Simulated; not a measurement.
Geometry relaxation of C2H7B2F (part 2 of 2)

The same run, continued: C2H7B2F, SMILES BC(F)BC; RKS PBE0-D4/def2-TZVP. The geometry: PBE-D4/def2-SVP start.

Geometry of the input (Å):
```
B  1.4666  -0.3157  0.9162
C  -0.0281  -0.7166  0.9533
F  -0.5636  -0.9416  2.2220
B  -0.8412  0.3164  0.0832
C  -0.5983  0.5571  -1.4415
H  2.0547  -0.0429  1.9427
H  2.0368  -0.2466  -0.1549
H  -0.1004  -1.6537  0.3304
H  -1.6927  0.9599  0.6738
H  -0.2065  1.5950  -1.5556
H  0.1115  -0.1304  -1.9408
H  -1.5620  0.5643  -1.9948
```

## Trajectory as extended XYZ (Å, eV, eV/Å), 10 frames, from step=1 to step=10
```
12
Properties=species:S:1:pos:R:3:forces:R:3 step=1 energy=-6251.86688
B     1.4666   -0.3157    0.9162    0.2908   0.0327   0.1186
C    -0.0281   -0.7166    0.9533    0.0513  -0.0978  -0.4436
F    -0.5636   -0.9416    2.2220    0.1419   0.0034  -0.3475
B    -0.8412    0.3164    0.0832   -0.3213   0.1648   0.2045
C    -0.5983    0.5571   -1.4415    0.0561   0.1313  -0.2482
H     2.0547   -0.0429    1.9427   -0.2157  -0.1145  -0.3996
H     2.0368   -0.2466   -0.1549   -0.2584  -0.0290   0.4053
H    -0.1004   -1.6537    0.3304   -0.0116   0.3446   0.4265
H    -1.6927    0.9599    0.6738    0.3136  -0.2490  -0.2522
H    -0.2065    1.5950   -1.5556   -0.1557  -0.4689   0.0372
H     0.1115   -0.1304   -1.9408   -0.3434   0.3183   0.2375
H    -1.5620    0.5643   -1.9948    0.4523  -0.0358   0.2616
12
Properties=species:S:1:pos:R:3:forces:R:3 step=2 energy=-6251.90765
B     1.4709   -0.3216    0.9130    0.0851   0.0643   0.0061
C    -0.0243   -0.7026    0.9384   -0.0044  -0.0127  -0.1857
F    -0.5529   -0.9304    2.2038    0.0033  -0.0241   0.0069
B    -0.8523    0.3223    0.0835   -0.0485   0.0380   0.0589
C    -0.5967    0.5600   -1.4324    0.0026   0.0574  -0.0961
H     2.0550   -0.0612    1.9274   -0.0668  -0.0657  -0.1123
H     2.0277   -0.2488   -0.1476   -0.0553  -0.0213   0.1129
H    -0.1028   -1.6422    0.3419    0.0050   0.1248   0.1230
H    -1.7024    0.9504    0.6611    0.0962  -0.0956  -0.0715
H    -0.2147    1.5888   -1.5516   -0.0521  -0.1452   0.0110
H     0.1144   -0.1193   -1.9149   -0.0953   0.0836   0.0764
H    -1.5451    0.5498   -1.9886    0.1303  -0.0036   0.0703
12
Properties=species:S:1:pos:R:3:forces:R:3 step=3 energy=-6251.91107
B     1.4723   -0.3115    0.9119    0.0475  -0.1630   0.0185
C    -0.0224   -0.6887    0.9352   -0.0132   0.1052  -0.0542
F    -0.5481   -0.9218    2.2010   -0.0153  -0.0011   0.0512
B    -0.8554    0.3280    0.0818   -0.0265  -0.0545   0.0075
C    -0.5994    0.5627   -1.4321    0.0042   0.0109   0.0049
H     2.0609   -0.0941    1.9265   -0.0117   0.0383   0.0027
H     2.0330   -0.2559   -0.1410   -0.0079   0.0547  -0.0163
H    -0.0987   -1.6273    0.3482    0.0226  -0.0069  -0.0107
H    -1.7135    0.9366    0.6528   -0.0109   0.0171   0.0111
H    -0.2256    1.5881   -1.5563    0.0070   0.0164  -0.0069
H     0.1148   -0.1124   -1.9046    0.0175  -0.0135  -0.0050
H    -1.5411    0.5414   -1.9896   -0.0133  -0.0036  -0.0028
12
Properties=species:S:1:pos:R:3:forces:R:3 step=4 energy=-6251.91234
B     1.4762   -0.3257    0.9108   -0.0195   0.0351  -0.0020
C    -0.0228   -0.6856    0.9354    0.0086   0.0415  -0.0152
F    -0.5471   -0.9166    2.2029   -0.0142   0.0017   0.0443
B    -0.8578    0.3274    0.0813    0.0170  -0.0228   0.0062
C    -0.5985    0.5638   -1.4317    0.0004  -0.0058   0.0136
H     2.0616   -0.0973    1.9240    0.0169  -0.0198   0.0215
H     2.0308   -0.2493   -0.1436    0.0106  -0.0097  -0.0171
H    -0.1018   -1.6252    0.3516    0.0011  -0.0395  -0.0346
H    -1.7162    0.9351    0.6517   -0.0262   0.0147   0.0141
H    -0.2304    1.5907   -1.5562    0.0094   0.0270  -0.0029
H     0.1211   -0.1078   -1.9005    0.0215  -0.0192  -0.0135
H    -1.5381    0.5356   -1.9916   -0.0257  -0.0032  -0.0144
12
Properties=species:S:1:pos:R:3:forces:R:3 step=5 energy=-6251.91265
B     1.4763   -0.3242    0.9107   -0.0036   0.0039   0.0011
C    -0.0229   -0.6841    0.9355   -0.0024   0.0287  -0.0116
F    -0.5467   -0.9144    2.2039   -0.0065  -0.0007   0.0234
B    -0.8592    0.3273    0.0812    0.0084  -0.0067   0.0067
C    -0.5986    0.5639   -1.4319    0.0001  -0.0026   0.0040
H     2.0636   -0.1021    1.9248    0.0076  -0.0109   0.0091
H     2.0316   -0.2506   -0.1440    0.0036   0.0007  -0.0085
H    -0.1012   -1.6247    0.3512    0.0050  -0.0160  -0.0131
H    -1.7187    0.9351    0.6517   -0.0123   0.0031   0.0025
H    -0.2326    1.5921   -1.5564    0.0025   0.0101  -0.0014
H     0.1233   -0.1066   -1.9000    0.0079  -0.0076  -0.0052
H    -1.5381    0.5332   -1.9928   -0.0103  -0.0021  -0.0071
12
Properties=species:S:1:pos:R:3:forces:R:3 step=6 energy=-6251.91292
B     1.4783   -0.3253    0.9113    0.0052  -0.0145   0.0040
C    -0.0226   -0.6787    0.9358   -0.0083   0.0069   0.0105
F    -0.5457   -0.9086    2.2058    0.0030   0.0005  -0.0080
B    -0.8613    0.3291    0.0809   -0.0045   0.0022   0.0000
C    -0.5995    0.5647   -1.4327    0.0029   0.0000  -0.0003
H     2.0688   -0.1164    1.9270    0.0003  -0.0035  -0.0023
H     2.0337   -0.2517   -0.1437   -0.0010   0.0079  -0.0021
H    -0.0998   -1.6209    0.3519    0.0054   0.0042   0.0032
H    -1.7251    0.9336    0.6498    0.0011  -0.0026  -0.0054
H    -0.2404    1.5956   -1.5587   -0.0028  -0.0028  -0.0013
H     0.1284   -0.1021   -1.8979   -0.0037   0.0024   0.0007
H    -1.5380    0.5258   -1.9956    0.0024  -0.0007   0.0010
12
Properties=species:S:1:pos:R:3:forces:R:3 step=7 energy=-6251.91307
B     1.4808   -0.3278    0.9123    0.0037  -0.0123   0.0041
C    -0.0223   -0.6730    0.9366   -0.0079  -0.0058   0.0230
F    -0.5450   -0.9029    2.2073    0.0066   0.0024  -0.0206
B    -0.8633    0.3308    0.0803   -0.0044   0.0062  -0.0033
C    -0.6003    0.5656   -1.4334    0.0036  -0.0001  -0.0011
H     2.0744   -0.1322    1.9289   -0.0022  -0.0010  -0.0068
H     2.0354   -0.2509   -0.1431   -0.0026   0.0074   0.0010
H    -0.0983   -1.6164    0.3536    0.0039   0.0074   0.0048
H    -1.7311    0.9320    0.6469    0.0044  -0.0026  -0.0058
H    -0.2490    1.5990   -1.5616   -0.0041  -0.0068  -0.0006
H     0.1333   -0.0971   -1.8960   -0.0063   0.0051   0.0020
H    -1.5377    0.5179   -1.9978    0.0054   0.0000   0.0034
12
Properties=species:S:1:pos:R:3:forces:R:3 step=8 energy=-6251.90498 accepted=F
B     1.4798   -0.3440    0.9133    0.0165   0.2778   0.0679
C    -0.0253   -0.6649    0.9473   -0.0119   0.0197  -0.1379
F    -0.5522   -0.8990    2.2101   -0.0134  -0.0113   0.0583
B    -0.8627    0.3276    0.0730    0.0868   0.0469   0.2279
C    -0.5924    0.5659   -1.4305   -0.0210   0.0031  -0.1016
H     2.0835   -0.1664    1.9261    0.0353  -0.0693   0.0274
H     2.0213   -0.2161   -0.1431    0.0015  -0.0893  -0.0218
H    -0.0761   -1.6061    0.3623   -0.0698  -0.1234  -0.0518
H    -1.7390    0.9333    0.6171   -0.0319  -0.0053   0.0644
H    -0.2464    1.5979   -1.5743    0.0000   0.0053   0.0360
H     0.1300   -0.1003   -1.9000    0.0375  -0.0373  -0.0429
H    -1.5435    0.5171   -1.9674   -0.0296  -0.0168  -0.1260
12
Properties=species:S:1:pos:R:3:forces:R:3 step=9 energy=-6251.91313
B     1.4795   -0.3287    0.9128    0.0055  -0.0006  -0.0062
C    -0.0242   -0.6711    0.9392    0.0103   0.0051  -0.0059
F    -0.5474   -0.9030    2.2080   -0.0002  -0.0001  -0.0008
B    -0.8630    0.3328    0.0807   -0.0111  -0.0027  -0.0012
C    -0.5993    0.5645   -1.4333    0.0067   0.0079   0.0112
H     2.0803   -0.1455    1.9273   -0.0033  -0.0011   0.0002
H     2.0275   -0.2405   -0.1455   -0.0006  -0.0013   0.0094
H    -0.0954   -1.6140    0.3548   -0.0030  -0.0005   0.0000
H    -1.7301    0.9364    0.6449   -0.0018   0.0019   0.0005
H    -0.2537    1.5993   -1.5636   -0.0018  -0.0042  -0.0038
H     0.1382   -0.0955   -1.8924    0.0015  -0.0032  -0.0064
H    -1.5354    0.5102   -1.9989   -0.0023  -0.0013   0.0029
12
Properties=species:S:1:pos:R:3:forces:R:3 step=10 energy=-6251.91318
B     1.4815   -0.3295    0.9141    0.0016  -0.0026  -0.0011
C    -0.0228   -0.6688    0.9383    0.0013   0.0021  -0.0005
F    -0.5466   -0.9013    2.2070   -0.0009  -0.0006   0.0033
B    -0.8634    0.3337    0.0803    0.0007  -0.0023  -0.0004
C    -0.6003    0.5650   -1.4337    0.0017   0.0044   0.0015
H     2.0803   -0.1498    1.9304   -0.0013   0.0008   0.0007
H     2.0325   -0.2422   -0.1423    0.0000   0.0017   0.0005
H    -0.0948   -1.6117    0.3539   -0.0011  -0.0018  -0.0019
H    -1.7323    0.9355    0.6439    0.0001   0.0016   0.0014
H    -0.2563    1.6000   -1.5664   -0.0009  -0.0006  -0.0012
H     0.1367   -0.0948   -1.8942    0.0014  -0.0018  -0.0004
H    -1.5376    0.5091   -1.9972   -0.0027  -0.0009  -0.0020
```

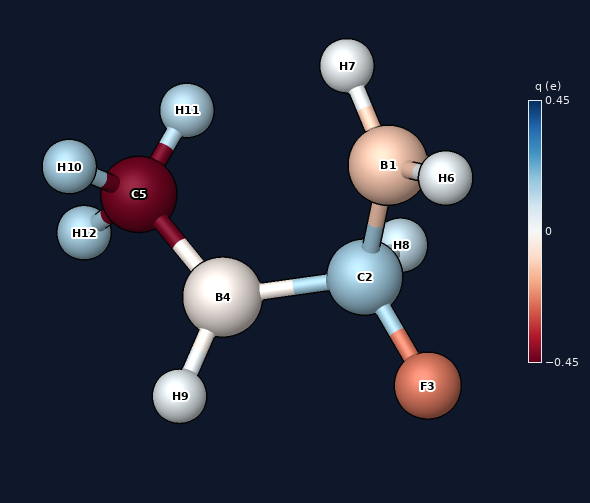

Mulliken charges, as the colour of each atom (ball-and-stick view, seen at a tilt; atoms are numbered from 1 in the order of the input). By element: B −0.12 to −0.03, C −0.43 to +0.16, F −0.23 and H +0.03 to +0.15 e.

## Summary

```tsv
quantity	value
outcome	converged
total energy	−6251.9132 eV
mean-field energy	−6251.7484 eV
dispersion energy	−0.1648 eV
SCF solution under orbital rotations	stable
largest force (length of the vector) at the end	0.005 eV/Å
dipole moment	2.23 D
wall time	34 s (CPU time 2 min)
peak memory	0.43 GiB
```

Hardware used: 4 threads of Arm Neoverse V1. The host was shared, and the program was a development build.
